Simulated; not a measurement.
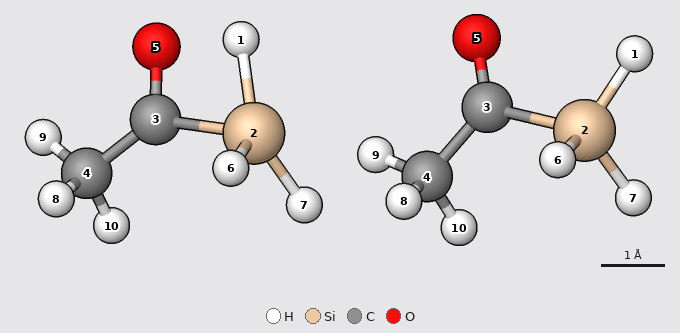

Two geometries of C2H6OSi (started from a transition state, displaced along its imaginary mode), drawn at one scale. One is the start of a relaxation, the other its converged end. The picture is a ball-and-stick view, seen at a tilt.

Level of theory: RKS PBE0-D4/def2-TZVP. Settings: force threshold 0.005 eV/Å; at most 200 steps.

Q: Which one is relaxed?

A: The right one is the relaxed one. Over 12 geometry steps the energy falls by 1.733 eV. Largest force component: 1.9 eV/Å at the start, 0.0013 eV/Å at the end. H1 moves most after the best rigid fit: 1.07 Å. By element the largest moves are H 1.07 Å, O 0.42 Å, C 0.27 Å, Si 0.19 Å. Among the contacts that change: H1–Si2 1.632 → 1.480 Å, C3–C4 1.473 → 1.504 Å, Si2–H6 1.517 → 1.488 Å, Si2–C3 1.911 → 1.938 Å. Among the angles between lasting bonds that change: H1–Si2–C3 66.0° → 108.9°, H1–Si2–H7 130.0° → 110.7°, H1–Si2–H6 129.0° → 110.7°. The run took of the order of 90 core-seconds on a shared host.
